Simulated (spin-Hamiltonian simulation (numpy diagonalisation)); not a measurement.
# Zero-field µSR signal of a muon near ¹H

Without an applied field, a muon's spin precesses in the fields of nearby nuclear moments. The curve is computed for a muon at rest with two ¹H nuclei 0.92 Å away that it sees at an angle of 148°, averaged over a powder.

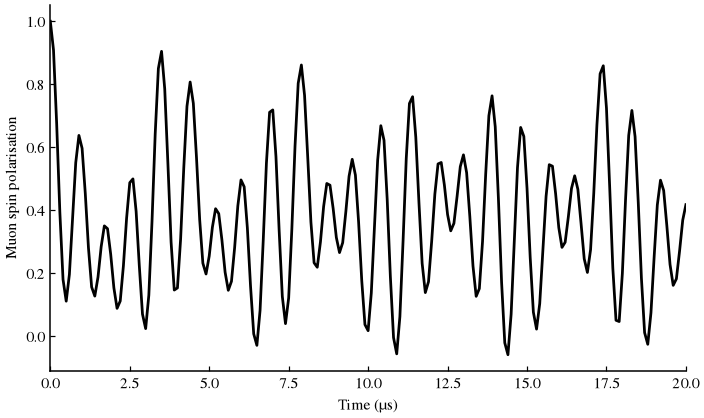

The polarisation first falls to 0.11 at 0.5 µs. The beat pattern contains several frequencies, the strongest near 1.15 and 0.87 MHz. They scale with the dipolar frequency (μ₀/4π) h γ_μ γ_n / r³, 0.489 MHz for the ¹H nuclei, and so with 1/r³: the signal measures the distance to them. For this arrangement of nuclei a share of 0.38 doesn't oscillate.
